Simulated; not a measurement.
**C3NaSe (SMILES [Na][C]#C[C]=[Se]) (doublet): density, localisation and related maps**

Input

```
crystal:
  periodic: [false, false, false]
  atoms:
    - {symbol: C, position_ang: [0.000000, 0.000000, -1.397374]}
    - {symbol: C, position_ang: [0.000000, 0.000000, -0.087225]}
    - {symbol: C, position_ang: [0.000000, 0.000000, 1.188723]}
    - {symbol: Na, position_ang: [0.000000, 0.000000, 3.414176]}
    - {symbol: Se, position_ang: [0.000000, 0.000000, -3.118300]}
basis:
  gaussian: {orbitals: def2-TZVPD}
output: {forces: true, orbitals: {seedname: orbitals}}
hamiltonian: {xc: pbe0}
magnetization: {spin_polarized: true, initial_magnetization: 1}
```

Run with:

```sh
dft run input.yaml --threads 2 --pin off --max-ram 4350MiB --events-out events.jsonl --progress --plain --runs-dir runs
```

Geometry: B3LYP-D3(BJ)/def2-SVP.

The calculation used isolated molecule in a Gaussian basis; Kohn-Sham density functional theory, functional PBE0.

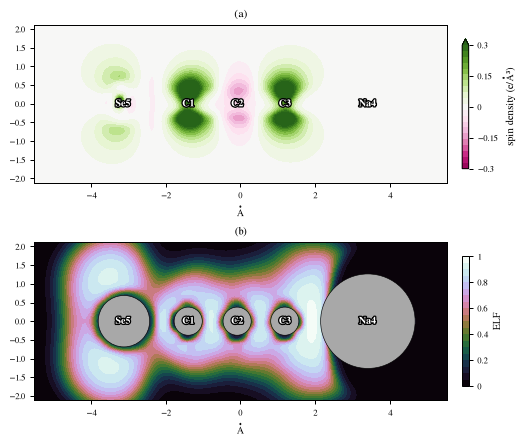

Figure 1. (a) spin density (α minus β); (b) electron localisation function on a plane that holds the molecular axis. Grey discs cover the atomic cores in the ELF map.

Interpret the plot.

Answer. The plane passes through C, Na and Se nuclei. C–C (1.28 Å): the ELF peaks at about 0.90 between the atoms: a multiple bond. C–Se (1.72 Å): the ELF peaks at about 0.85 between the atoms; a covalent bond. C–Na (2.23 Å): the ELF peaks at about 0.95 in the valence shell of C, 0.7 Å from its nucleus, and is about 0.45 at the midpoint. The ELF also peaks beside Se5, away from the bonds: non-bonding electrons, paired or unpaired. The unpaired spin (1 electron) lies mostly on C3 (about 0.4), C1 (about 0.3) and Se5 (about 0.2), in electrons by Hirshfeld's partition.

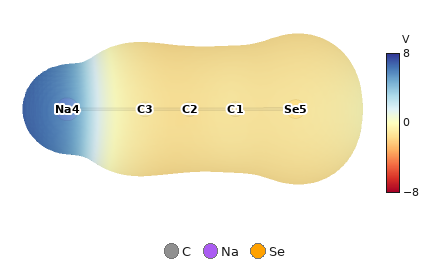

Figure 2. The molecular electrostatic potential painted on the density surface at 0.002 e/bohr³, seen across its widest extent; the colour scale runs from red (negative) to blue (positive).

Where is the surface potential most negative and most positive?

Answer. The most negative region (about −1.7 V, or −39 kcal/mol for a unit charge) lies over C2 and C3, the most positive (about +6.8 V, or +157 kcal/mol for a unit charge) over Na4.

Cost: the run behind this (5 atoms in its input) took 28 s of wall time on 2 threads of Arm Neoverse V2. The host was shared, so the time is rough. The program was a development build.
